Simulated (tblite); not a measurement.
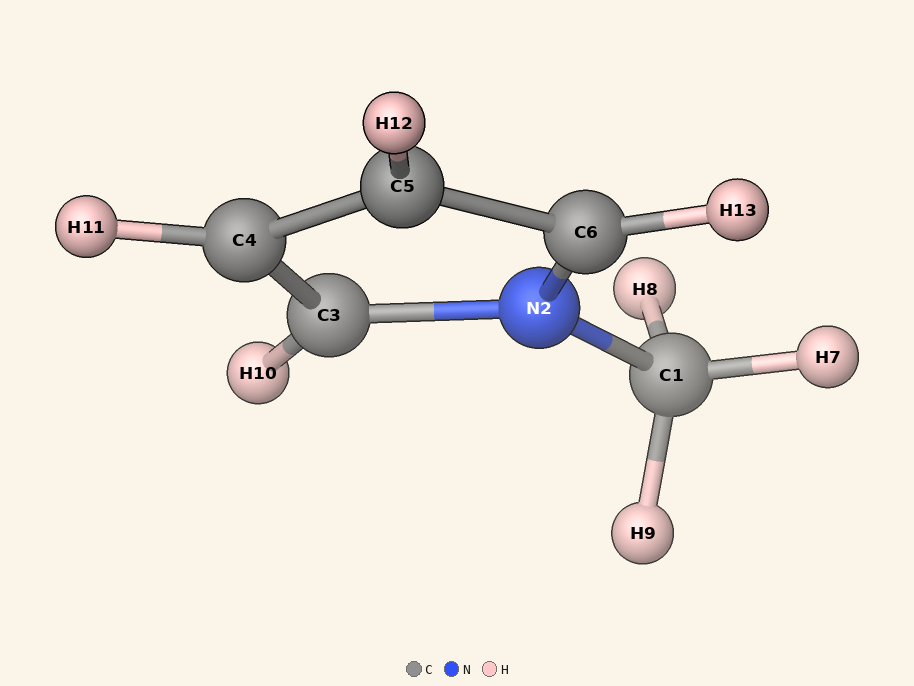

Distant atoms are faded towards the background colour. The species has charge +1 and is a spin doublet. The geometry was computed by an optimisation with GFN2-xTB. A GFN2-xTB frequency run at this geometry shows a minimum.

### How is the 5-membered ring N2–C3–C4–C5–C6 puckered?

It is planar. The Cremer–Pople amplitude Q is 0.00 Å.

### Give the torsion angles round the ring, beginning with the bond from its second to its third atom.

0°, 0°, 0°, 0°, 0°.

Run time: the GFN2-xTB harmonic vibrations run behind this (13 atoms in its input) took 0.27 s of wall time on one thread of Arm Neoverse V1, with a peak memory of 0.17 GiB. The host was shared with other jobs, which can slow a run.
